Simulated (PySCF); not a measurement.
C6H12Si (SMILES C1C[SiH](C2CC2)C1)

The calculation's input:

```
{"job": {"kind": "nmr", "xc": "PBE0", "basis": "pcSseg-1"}, "charge": 0, "multiplicity": 1}
C      2.599996     0.008028     0.068236
C      1.616679    -1.174371    -0.009641
Si     0.184687     0.023668    -0.417264
C     -1.358434    -0.028697     0.650750
C     -2.574892    -0.753527     0.147411
C     -2.577922     0.734959     0.216289
C      1.610237     1.187288     0.099065
H      3.217933     0.050476    -0.827027
H      3.261861    -0.030403     0.932605
H      1.891773    -1.923532    -0.746905
H      1.518050    -1.682076     0.947644
H     -0.175653     0.088241    -1.841253
H     -1.204072    -0.077320     1.722219
H     -3.175393    -1.303304     0.856655
H     -2.524829    -1.217309    -0.825734
H     -3.180865     1.214805     0.972959
H     -2.530266     1.286083    -0.710293
H      1.881957     2.002490    -0.565899
H      1.509352     1.603751     1.099259
```

Run with:

```sh
OMP_NUM_THREADS=1 python probes_run.py task.json out
```

Geometry: GFN2-xTB.

Theory: PBE0/pcSseg-1, SCF density, gas phase, non-relativistic in PySCF 2.14.0.

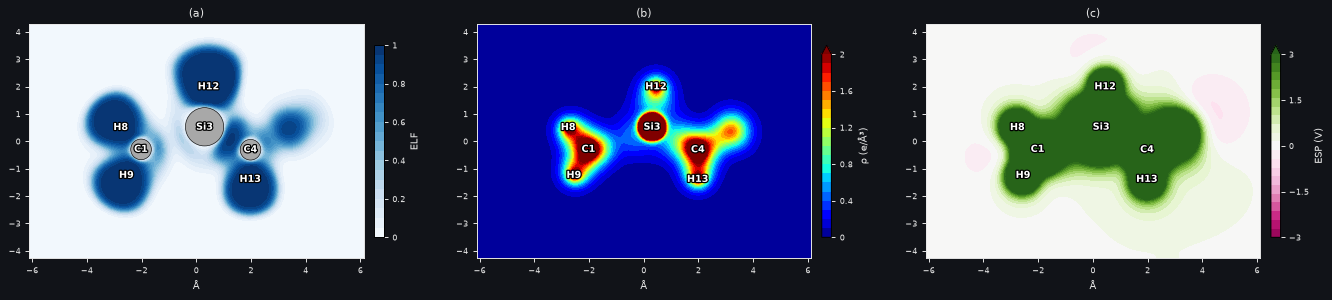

Figure 1. (a) electron localisation function; (b) electron density; (c) molecular electrostatic potential on the plane of atoms Si3, C4 and H13. Grey discs cover the atomic cores in the ELF map.

### What do the fields say about this system?

- The plane passes through C, Si and H nuclei.
- C–Si (1.88 Å): the density is about 0.94 e/Å³ at the midpoint; the ELF peaks at about 0.95 between the atoms: localised, covalent bonding.
- C–H (1.09 Å): ρ is about 2 e/Å³ halfway; the ELF climbs to about 1 towards the hydrogen, as it does in any bond to H; a covalent bond by its length.
- Si–H (1.47 Å): ρ is about 0.79 e/Å³ halfway; the ELF climbs to about 1 towards the hydrogen.
- In this plane, outside the dense part of the molecule, the potential is most negative (−0.5 V) near C5, which lies off the plane.

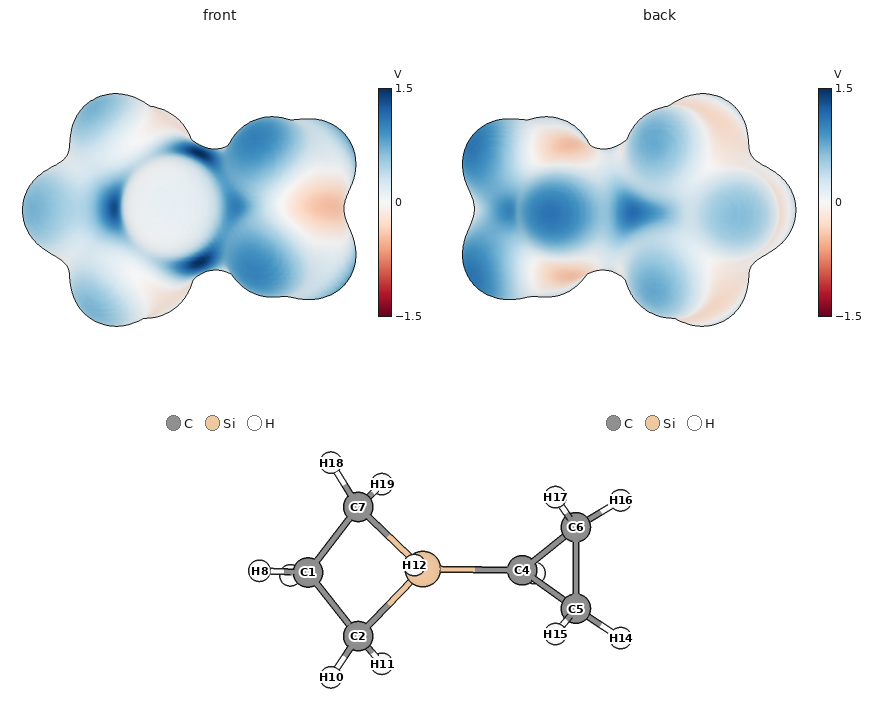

Figure 2. The electrostatic potential painted on the density surface at 0.004 e/bohr³, seen from the front and from behind; the colour scale runs from red (negative) to blue (positive). The bare structure is drawn below in the same view.

### Describe the electrostatic potential map.

The most negative region (about −0.4 V) lies over C4, C5 and C6, the most positive (about +1.4 V) over Si3.

### How polar is the molecule by this calculation?

Its dipole moment is 0.76 D.

The PBE0/pcSseg-1 NMR shielding run behind this (19 atoms in its input) took 48 s of wall time on one thread of AMD EPYC 7R13, with a peak memory of 0.84 GiB. The host was shared with other jobs.
